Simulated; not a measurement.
Wannier-function calculation of LuSb

System: LuSb (F-43m, 2 atoms in the cell).
Method: maximally localised Wannier functions of HSE06 bands, plane waves, PAW, no spin polarisation (unnamed code).

The structure was built on a prototype by a generator. The geometry comes from this level: r2SCAN. It belongs to a series of runs on one base structure; here: metal d and anion p. Figures and captions count atoms from 1; the log counts them from 0 in places.

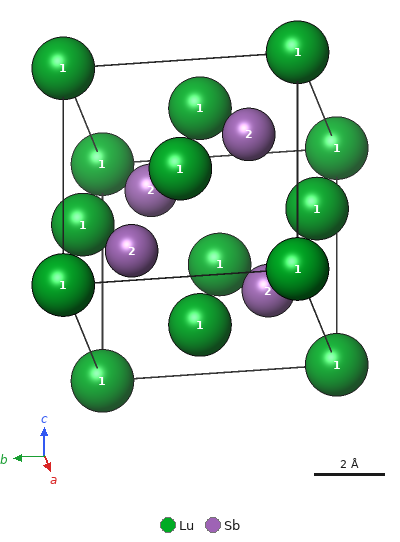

*The structure (spheres-only view of the cell 4 times as large as that of the calculation, set on its symmetry axes, seen at an oblique angle; atoms are numbered from 1 in the order of the input). An atom can appear more than once, as a periodic image.*

**Input**
```yaml
crystal:
  lattice:
    - [0.0, 3.4020389119, 3.4020389119]
    - [3.4020389119, 0.0, 3.4020389119]
    - [3.4020389119, 3.4020389119, 0.0]
  atoms:
    - { symbol: Lu, position: [0.0, 0.0, 0.0] }
    - { symbol: Sb, position: [0.25, 0.25, 0.25] }
kpoints:
  mp_grid: { grid: [4, 4, 4] }
  band_path:
    path:
      - [0.0, 0.0, 0.0]
      - [-0.5, -0.5, 0.0]
      - [-0.375, -0.375, 0.25]
      - [-0.375, 0.0, 0.375]
      - [0.0, 0.0, 0.5]
      - [-0.5, -0.25, 0.25]
      - [0.0, 0.5, 0.5]
    npoints: 1
hamiltonian:
  xc: hse06
scf:
  occupations: { method: fixed }
  n_extra_bands: 6
output:
  forces: false
  stress: false
  eigenvalues: true
  wannier:
    kmesh: [4, 4, 4]
    projections: [{ species: Lu, l: d, shell: 5 }, { species: Sb, l: p, shell: 5 }]
    minimise: true
    write_hr: true
    conv_tol: 1.0e-08
    max_iter: 3000
  write_density: true
  write_potential: true
  elf: true
  volumetric_format: npy
```

**File wannier.win**
```
! dft wannier90 interface
! projections by site (counted from 0) and shell: 0 5D, 1 5P
! states of the run's bands (counted from 1): 18-20, combinations of 21-29
! their least projectability: 0.4386
num_bands = 8
num_wann  = 8
num_iter  = 2000
conv_tol = 1e-8
conv_window = 5
guiding_centres = true
write_hr = true

begin unit_cell_cart
Ang
                      0.0             3.4020389119             3.4020389119
             3.4020389119                      0.0             3.4020389119
             3.4020389119             3.4020389119                      0.0
end unit_cell_cart

begin atoms_frac
Lu                       0.0                      0.0                      0.0
Sb                      0.25                     0.25                     0.25
end atoms_frac

mp_grid = 4 4 4
```

Hardware: 4 threads of Arm Neoverse V2, 24 GiB of memory available, shared host.

Launched with:
```bash
dft run input.yaml --threads 4 --pin off --max-ram 3686MiB --backend cpu --events-out ev --progress --plain --runs-dir out
```

**What the program printed**
```
Lu: projections on atomic orbitals take those of the free atom [Kr 4d10] 4f14 5s2 5p6 5d1 6s2, of charge +0.00 (hamiltonian.pseudopotentials.projection_atoms); the dataset's partial waves leave at most 5.1e-5 of an orbital's norm unspanned inside its sphere
scf.n_extra_bands = 6 over 20 filled bands (N_el = 40.0): the run solves 26 bands
Engine: dft, aarch64-unknown-linux-gnu
Pseudopotentials: kind: paw
Pseudopotential: Lu, paw, valence charge 25, recommended cutoff 420 eV (normal), Lu.paw
Pseudopotential: Sb, paw, valence charge 15, recommended cutoff 420 eV (normal), Sb.paw
Functional definition: HSE06
  parameter a = 0.25
  parameter omega = 0.11/bohr
  exchange = pbe_x - a*pbe_x_sr(omega) + a*exact_x_sr(omega)
  correlation = pbe_c
davidson cushion auto → on  (no smearing: the cushion is to keep the highest requested band from converging to the state above it; pin scf.eigensolver.cushion to override)
Crystal: 2 atoms, lattice volume = 78.750 Å³
Basis set: ecut = 420 eV, 1471 PW (Γ)
Bands: 26, of which v1, the nominal top of the filled ones, is band 20 counted from 1 (19 counted from 0)
Symmetry: 24 space group operations
Space group: F-43m (ITA 216), of the structure as read, at distance tolerance 4.3e-5 Å
k-points: 8 of 64 (time reversal used)
Non-local potential: Lu, projectors of the file, l = 0: 3, l = 1: 2, l = 2: 2, l = 3: 3
Non-local potential: Sb, projectors of the file, l = 0: 2, l = 1: 2, l = 2: 2, l = 3: 2
PAW form: soft (Blöchl's): semilocal exchange-correlation on the pseudo side does not see the compensation charge
PAW frozen core: Lu, regenerated for the run's functional, and the local potential with it (the file was generated under x = pbe(κ = 0.804, μ = 0.2195149727645171), c = pbe(β = 0.06672455060314922))
PAW frozen core: Sb, regenerated for the run's functional, and the local potential with it (the file was generated under x = pbe(κ = 0.804, μ = 0.2195149727645171), c = pbe(β = 0.06672455060314922))
PAW one-centre angular grid: Lu, 590 points (default); XC on 96 Gauss nodes
PAW one-centre angular grid: Sb, 590 points (default); XC on 64 Gauss nodes
Initial density: superposition of atomic densities (neutral atoms: chi_scale 0, normalization atom), corrected by the library's trained network
Initial wavefunctions: pseudopotential atomic-orbital guess
Functional: x = pbe(κ = 0.804, μ = 0.2195149727645171), c = pbe(β = 0.06672455060314922), warm-up for x = pbe(κ = 0.804, μ = 0.2195149727645171) + 0.25 (exact − pbe) at short range (hse, ω = 0.20786987370883472 Å⁻¹), c = pbe(β = 0.06672455060314922); HSE06 as pw.x's `hse` composes it (authors' and Libxc's form: `xc: wpbeh`)
SCF iter   1: F=—  HF=-21217.921464 eV  |F-HF|=—  |Δ(HF+E_count)|=         —  Δρ=1.99e-3  dr2=4.45e-3  ethr=1.77e-3  ⟨swp⟩=7.6  Hψ=891  notcnv=0
preconditioner: auto → none  [insulator: Δε(μ)=1.542 eV  Ē_g=17.613 eV  n_scr=14 (ndim 8)  ℏωp=25.8 eV  f_vac=0.171]
SCF iter   2: F=—  HF=-21217.922301 eV  |F-HF|=—  |Δ(HF+E_count)|=   8.37e-4  Δρ=9.78e-4  dr2=8.23e-4  ethr=1.11e-5  ⟨swp⟩=5.0  Hψ=725  notcnv=0
SCF iter   3: F=-21217.922473 eV  HF=-21217.922604 eV  |F-HF|=1.32e-4  |Δ(HF+E_count)|=   3.03e-4  Δρ=5.34e-4  dr2=2.10e-4  ethr=2.06e-6  ⟨swp⟩=4.0  Hψ=670  notcnv=0
SCF 1 stopped early in 3 iterations: F = -21217.922473 eV  dr2 = 2.10e-4
  greatest PAW one-centre occupation: 0.998 electrons in one spin orbital (limit 2), on the Lu atom at site 0 (counted from 0), in its partial waves of l = 0
Initial density: handed on by an earlier stage of this run
Initial wavefunctions: those handed on with the density
Functional: x = pbe(κ = 0.804, μ = 0.2195149727645171) + 0.25 (exact − pbe) at short range (hse, ω = 0.20786987370883472 Å⁻¹), c = pbe(β = 0.06672455060314922); HSE06 as pw.x's `hse` composes it (authors' and Libxc's form: `xc: wpbeh`)
Exchange kernel: α = 0.2500, screened, ω = 0.2079 Å⁻¹, Wigner–Seitz truncation, v(0) = 1042.6531 eV·Å³, q-mesh 4×4×4, nearest image of the exchange supercell L = 19.24 Å, pair-density grid 18×18×18, without the augmentation charges, whose exchange is taken in its separable form by FFT convolution over the k-point mesh (sized by the pseudopotential files, 27×27×27 at the most), smooth part of the exact exchange by density-matrix convolution
Frozen-core exchange: fock
SCF iter   1: F=—  HF=-21222.380616 eV  |F-HF|=—  |Δ(HF+E_count)|=         —  Δρ=8.43e-3  dr2=4.12e-2  ethr=5.26e-6  ⟨swp⟩=6.5  Hψ=1034  notcnv=0
preconditioner: auto → none  [insulator: Δε(μ)=2.242 eV  Ē_g=11.245 eV  n_scr=14 (ndim 8)  ℏωp=19.6 eV  f_vac=0.163]
SCF iter   2: F=—  HF=-21222.317570 eV  |F-HF|=—  |Δ(HF+E_count)|=   6.30e-2  Δρ=5.06e-3  dr2=2.07e-2  ethr=5.26e-6  ⟨swp⟩=5.0  Hψ=894  notcnv=0
SCF iter   3: F=—  HF=-21222.297032 eV  |F-HF|=—  |Δ(HF+E_count)|=   2.05e-2  Δρ=1.11e-3  dr2=1.61e-3  ethr=5.26e-6  ⟨swp⟩=4.0  Hψ=750  notcnv=0
SCF iter   4: F=—  HF=-21222.309771 eV  |F-HF|=—  |Δ(HF+E_count)|=   1.27e-2  Δρ=9.42e-4  dr2=6.48e-4  ethr=1.25e-6  ⟨swp⟩=4.1  Hψ=788  notcnv=0
iter 5 solved again at ethr=7.88e-8 eV; its pass at ethr=1.25e-6 eV (dr2=3.15e-5 eV) is discarded
SCF iter   5: F=—  HF=-21222.309292 eV  |F-HF|=—  |Δ(HF+E_count)|=   4.80e-4  Δρ=2.80e-4  dr2=5.29e-5  ethr=7.88e-8  ⟨swp⟩=2.0  Hψ=1131  notcnv=0
SCF iter   6: F=—  HF=-21222.309292 eV  |F-HF|=—  |Δ(HF+E_count)|=   3.52e-7  Δρ=2.32e-5  dr2=1.55e-5  ethr=7.88e-8  ⟨swp⟩=3.0  Hψ=510  notcnv=0
SCF iter   7: F=-21222.309423 eV  HF=-21222.309428 eV  |F-HF|=4.66e-6  |Δ(HF+E_count)|=   1.35e-4  Δρ=6.01e-5  dr2=5.97e-6  ethr=9.64e-10  ⟨swp⟩=7.4  Hψ=1029  notcnv=0
SCF 2 stopped early in 7 iterations: F = -21222.309423 eV  dr2 = 5.97e-6
hybrid outer 1: dexx = +1.323e-2 eV, tail = 3.89e-4 eV
Exchange kernel: α = 0.2500, screened, ω = 0.2079 Å⁻¹, Wigner–Seitz truncation, v(0) = 1042.6531 eV·Å³, q-mesh 4×4×4, nearest image of the exchange supercell L = 19.24 Å, pair-density grid 18×18×18, without the augmentation charges, whose exchange is taken in its separable form by FFT convolution over the k-point mesh (sized by the pseudopotential files, 27×27×27 at the most), smooth part of the exact exchange by density-matrix convolution
Frozen-core exchange: fock
SCF iter   1: F=—  HF=-21222.308640 eV  |F-HF|=—  |Δ(HF+E_count)|=         —  Δρ=4.25e-5  dr2=2.43e-6  ethr=4.86e-6  ⟨swp⟩=2.6  Hψ=474  notcnv=0
preconditioner: auto → none  [insulator: Δε(μ)=2.214 eV  Ē_g=10.736 eV  n_scr=14 (ndim 8)  ℏωp=19.6 eV  f_vac=0.164]
SCF iter   2: F=—  HF=-21222.308647 eV  |F-HF|=—  |Δ(HF+E_count)|=   7.72e-6  Δρ=3.77e-5  dr2=1.03e-6  ethr=5.03e-9  ⟨swp⟩=5.1  Hψ=824  notcnv=0
SCF iter   3: F=—  HF=-21222.308647 eV  |F-HF|=—  |Δ(HF+E_count)|=   1.91e-7  Δρ=1.58e-5  dr2=1.69e-7  ethr=2.12e-9  ⟨swp⟩=2.0  Hψ=464  notcnv=0
iter 4 solved again at ethr=4.14e-12 eV; its pass at ethr=3.37e-10 eV (dr2=1.65e-9 eV) is discarded
SCF iter   4: F=-21222.308647 eV  HF=-21222.308647 eV  |F-HF|=7.20e-10  |Δ(HF+E_count)|=   2.12e-8  Δρ=1.98e-6  dr2=3.29e-8  ethr=4.14e-12  ⟨swp⟩=3.8  Hψ=1134  notcnv=0
SCF 3 converged in 4 iterations: F = -21222.308647 eV  dr2 = 3.29e-8
```

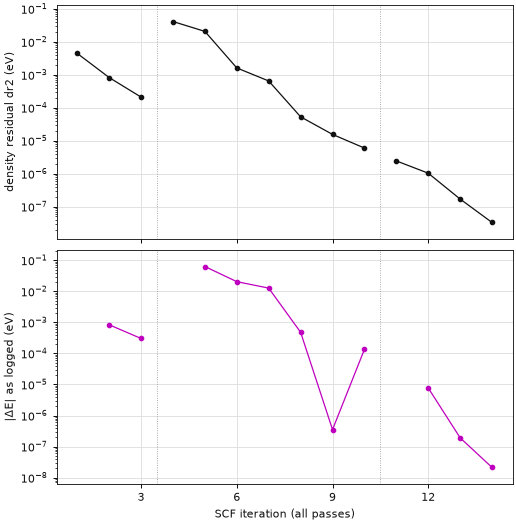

*Convergence of the self-consistent field: density residual dr2 and size of the energy change against the SCF iteration. The run starts with a semilocal functional; after that each stretch between dotted lines is one SCF of the hybrid functional between two exact rebuilds of the exchange operator by the outer loop. Early passes are stopped at a loose threshold.*

The passes take 3, 7 and 4 iterations.

```
hybrid outer 2: dexx = +2.523e-6 eV, tail = 1.71e-7 eV, Δε = 5.32e-3 eV (about 2.63e-4 eV left of the loop's levels)
NSCF: frozen V_eff on 7 k-points
NSCF: frozen V_eff on 10 k-points
the Wannier pass solved 10 of the 64 points of its mesh, and has the states at the others by symmetry: states obtained by the crystal's operations at points that were solved too leave a residual of 2.31e-13 eV (read by the count's bands and the next), within 6.67e-6 eV
NSCF: frozen V_eff on 10 k-points
the Wannier pass solved 10 of the 64 points of its mesh, and has the states at the others by symmetry: states obtained by the crystal's operations at points that were solved too leave a residual of 3.10e-13 eV (read by the count's bands and the next), within 6.67e-6 eV
NSCF: frozen V_eff on 10 k-points
the Wannier pass solved 10 of the 64 points of its mesh, and has the states at the others by symmetry: states obtained by the crystal's operations at points that were solved too leave a residual of 1.94e-13 eV (read by the count's bands and the next), within 6.67e-6 eV
hybrid SCF converged: 2 outer / 11 inner (+3 warm-up), last move |dexx| = 2.52e-6 eV, tail = 1.71e-7 eV
Stability not checked: this state was not tested for a lower state beside it, because the functional holds exact exchange (a hybrid, or Hartree-Fock), whose exchange loop this test does not read (fock_operator; see scf.lower_state_search)
Free energy (F): -21222.308647 eV
Frozen-core exchange: fock
Harris-Foulkes:  -21222.308647 eV  (|F-HF|=7.20e-10)
Internal energy: -21222.308647 eV  (E = F + TS)
E sigma→0 (E₀):  -21222.308647 eV
Fermi energy:    6.254341 eV
--- Per-component energies (eV) ---
  E_band       = -444.544906
  E_kinetic    = 619.868090
  E_local      = -10009.311474  (includes V_loc(G=0)·N_el)
  E_nonlocal   = 928.560006
  E_hartree    = 4298.223655
  E_xc         = -283.351393
  E_vxc        = -279.827530  (∫ρ·V_xc dr)
  E_exx        = -146.883688  (= α·E_x^exact, valence–valence)
  E_paw        = -11870.885154  (= ΣΔE_a)
  E_vpaw       = -6.511037  (= ΣTr[D̂ρ^β])
  E_aug_tail   = 0.000035  (compensation charges beyond the density's cutoff)
  E_ewald      = -4760.235486
  E_core_change = 1.706762  (= ΣΔE_core)
  E_smearing   = -0.000000  (= −TS)
  E_closure    = -0.000000  (closes the sum)
  Σ components = -21222.308647   (vs F -21222.308647, Δ=0.00e0)
--- Band table (eV; the first three rows and the last of 8) ---
  k-point 0: bands = ["-52.4707", "-22.4602", "-22.4602", "-22.4602", "-22.3658", "-22.3658", "-21.7100", "-21.7100", "-21.7100", "-2.7541", "-0.9865", "-0.9865", "-0.9865", "-0.9740", "-0.9740", "-0.9740", "-0.9238", "5.9134", "5.9134", "5.9134", "9.8522", "10.4687", "10.4687", "13.8726", "13.8726", "13.8726"]
  k-point 1: bands = ["-52.4706", "-22.4526", "-22.4526", "-22.4273", "-22.3660", "-22.3660", "-21.7599", "-21.7205", "-21.7205", "-2.3850", "-0.9849", "-0.9849", "-0.9849", "-0.9766", "-0.9766", "-0.9738", "-0.9221", "4.8095", "6.0391", "6.0391", "10.2898", "10.2898", "11.1685", "11.7999", "13.2835", "13.2835"]
  k-point 2: bands = ["-52.4705", "-22.4448", "-22.4448", "-22.3885", "-22.3661", "-22.3661", "-21.8155", "-21.7311", "-21.7311", "-1.9524", "-0.9844", "-0.9844", "-0.9795", "-0.9779", "-0.9779", "-0.9737", "-0.9274", "4.0089", "6.1306", "6.1306", "9.9364", "10.6861", "10.6861", "11.9265", "11.9265", "11.9897"]
  k-point 7: bands = ["-52.4704", "-22.4308", "-22.4274", "-22.3836", "-22.3678", "-22.3675", "-21.8128", "-21.7585", "-21.7551", "-1.6608", "-0.9849", "-0.9824", "-0.9810", "-0.9792", "-0.9783", "-0.9744", "-0.9332", "4.5416", "5.0534", "6.1043", "8.7644", "10.2890", "10.8200", "11.4543", "12.4024", "15.1209"]
Wannier search: line search 1 of at most 3000: gauge-dependent spread (as the search counts it) 5.1567127 Å², largest recent change 1.2e0 Å² and fall left 1.1e-2 Å² against conv_tol 1.0e-8 Å², 0 stops escaped
```

**File v_z.tsv**
```
# z_ang	v_es[eV]	v_tot[eV]
# format = dft-planar-average/11
# xc	hse06
# density_cutoff_ev	1680
# datasets	Lu=:simpson_from_first_knot:soft:fock:shift=0	Sb=:simpson_from_first_knot:soft:fock:shift=0
# lattice	0.000000000	3.402038912	3.402038912
# lattice	3.402038912	0.000000000	3.402038912
# lattice	3.402038912	3.402038912	0.000000000
# sites	2
# site	71	0.000000000	0.000000000	0.000000000
# site	51	1.701019456	1.701019456	1.701019456
0.000000	-1.435197e0	-1.002349e1
0.133645	-1.866456e0	-1.064157e1
0.267289	-1.981090e0	-1.087111e1
0.400934	-1.753276e0	-1.070090e1
0.534579	-1.213512e0	-1.016455e1
0.668224	-4.369716e-1	-9.340678e0
0.801868	4.798853e-1	-8.329453e0
0.935513	1.433635e0	-7.234879e0
1.069158	2.324763e0	-6.162785e0
1.202802	3.090448e0	-5.187972e0
1.336447	3.745974e0	-4.309982e0
1.470092	4.365686e0	-3.451360e0
1.603737	5.004862e0	-2.542138e0
1.737381	5.689978e0	-1.561645e0
1.871026	6.438100e0	-5.045904e-1
2.004671	7.250470e0	6.149869e-1
2.138315	8.102969e0	1.749584e0
2.271960	8.936269e0	2.838098e0
2.405605	9.662660e0	3.796242e0
2.539249	1.019897e1	4.535878e0
2.672894	1.051201e1	5.027379e0
2.806539	1.062828e1	5.294710e0
2.940184	1.058789e1	5.379735e0
3.073828	1.041138e1	5.297376e0
3.207473	1.011060e1	5.035435e0
3.341118	9.691334e0	4.635585e0
3.474762	9.152575e0	4.126343e0
3.608407	8.461737e0	3.376931e0
3.742052	7.560966e0	2.251711e0
3.875697	6.442209e0	7.803171e-1
4.009341	5.165691e0	-9.401555e-1
4.142986	3.818573e0	-2.789286e0
4.276631	2.485013e0	-4.625653e0
4.410275	1.241845e0	-6.337580e0
4.543920	1.537513e-1	-7.835865e0
4.677565	-7.458703e-1	-9.071028e0
```

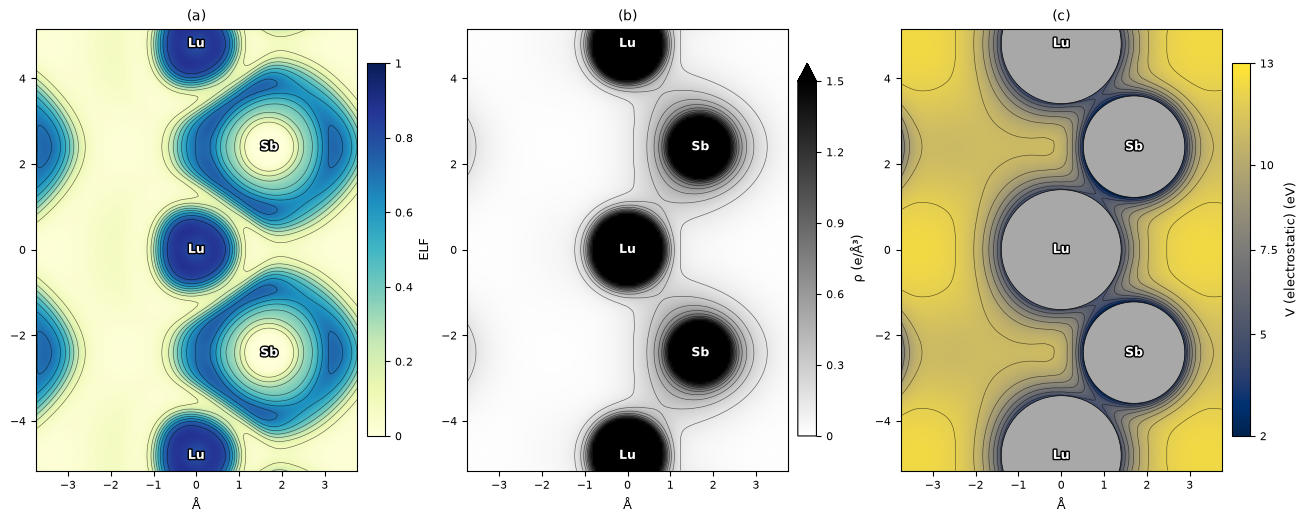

*(a) electron localisation function; (b) valence electron density; (c) electrostatic potential (local pseudopotential plus Hartree) felt by an electron on the (110) plane of the conventional cell. Grey discs, where drawn, cover atomic cores.*

Atoms in the plane: Lu and Sb. Lu–Sb (2.95 Å): the density is about 0.31 e/Å³ at the midpoint; the ELF is about 0.60 at the midpoint. Away from the nuclei the density in this plane falls to 0.009 e/Å³ at its lowest. The strong features right at Lu lie inside the PAW spheres (semicore, d or f shells) and say nothing about bonding. Outside the cores the potential energy rises away from the atoms and is highest about 2.9 Å from the nearest atoms; outside the discs it spans about 10 eV, and its zero is arbitrary. In a PAW calculation such maps are meaningful between the atoms, not at the nuclei.

**Summary**

| quantity | value |
| --- | --- |
| outcome | converged |
| space group (tolerance 0.01 Å) | F-43m (216) |
| electrons treated | 40 |
| free energy | −21222.3086 eV |
| total spread of the Wannier functions | 25.774 Å² |
| Fermi energy | 6.254 eV |
| gap on the k-point mesh | 2.21 eV |
| wall time | 82 s (CPU time 4.9 min) |
| peak memory | 1.1 GiB |
